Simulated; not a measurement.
# PtBr₂: infrared lines

PtBr₂ (space group P4₂/mnm, No. 136), a = 6.759 Å and c = 3.592 Å. The modes were computed with LDA by linear response (a plane-wave cutoff of 420 eV and 4 × 4 × 8 k-points), at the computed lattice constants. Each line is drawn with a width of 10 cm⁻¹, chosen for the plot; the lines are those of transverse modes, and the longitudinal ones of polar modes lie higher.

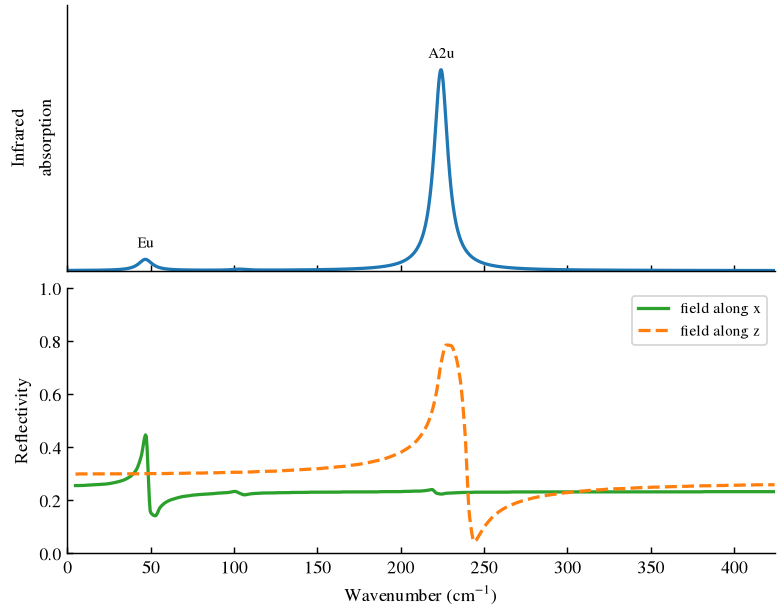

Of the 18 modes at the zone centre three are acoustic. The other 15 lie at 11 frequencies. The strongest infrared line is the A2u one at 224.3 cm⁻¹. The reflectivity treats each mode as an oscillator whose damping is assumed to be 2 % of its frequency.

The structure was drawn up for calculations; no measured crystal of this kind stands behind it.

The run (DFPT phonons, LDA, PtBr2, 6 atoms, k-mesh 4×4×8, cutoff 420 eV) took 77 s on 4 threads of Intel Xeon Platinum 8488C (Sapphire Rapids), shared host.
